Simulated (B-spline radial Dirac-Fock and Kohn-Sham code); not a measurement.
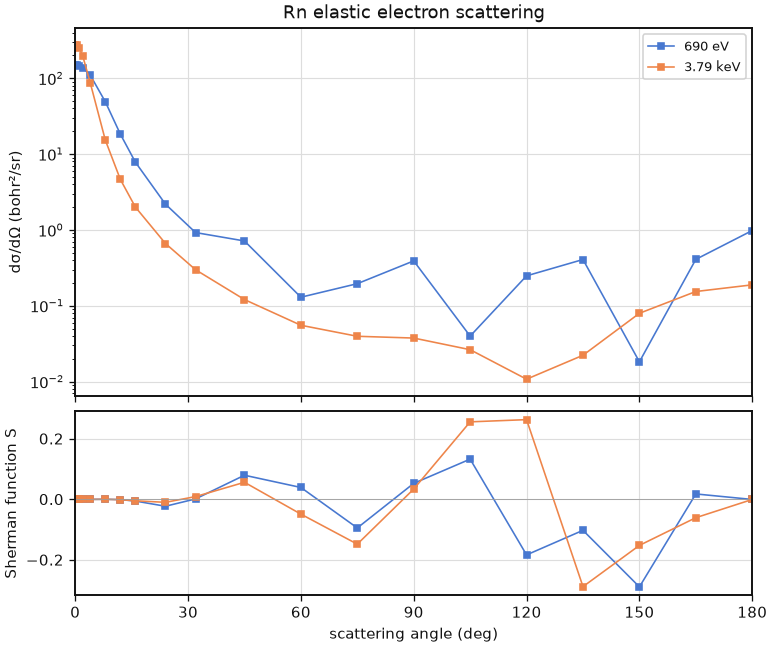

Fig. 1. Differential cross section for elastic electron scattering and the Sherman function against angle at 690 eV and 3.79 keV, computed at the marked angles. System: neutral Rn. The calculation used Dirac partial waves in the static Dirac–Fock field with Furness–McCarthy exchange, no polarisation or absorption (a radial B-spline solver).

At 690 eV the cross section is 150 bohr²/sr at 0°, 0.39 at 90° and 0.98 at 180°, with minima near 60°, 105° and 150°; among the marked angles the Sherman function is largest in size at 150° (−0.29), though it can peak far more sharply between them at a deep minimum; the integral is 14.1 bohr². At 3.79 keV the cross section is 277 bohr²/sr at 0°, 0.038 at 90° and 0.19 at 180°, with a minimum near 120°; among the marked angles the Sherman function is largest in size at 135° (−0.29), though it can peak far more sharply between them at a deep minimum; the integral is 6.19 bohr².
